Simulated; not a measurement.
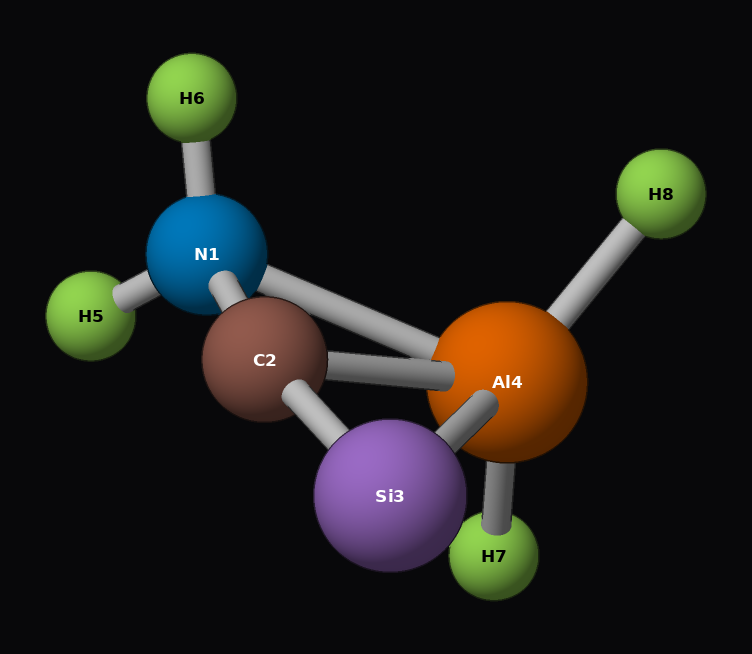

The questions are on Mulliken charges. The geometry was computed by an optimisation with PBE-D4/def2-SVP. No frequency run is at hand to confirm it as a minimum. Method: RKS PBE-D4/def2-SVP.

> Which atom carries the highest charge (most positive or least negative)?

Al4 (0.34 e).

> And the lowest?

C2 (−0.27 e).

List the Mulliken charges.

```csv
atom,value (e)
N1,−0.16
C2,−0.27
Si3,0.00
Al4,0.34
H5,0.18
H6,0.18
H7,−0.13
H8,−0.13
```

Mulliken values depend strongly on the basis set and can even reverse the polarity of a bond.

Run time: the run behind this (8 atoms in its input) took 14 s (wall time) on 2 threads of AMD EPYC 9R45. The host was shared with other jobs. The program was a development build.
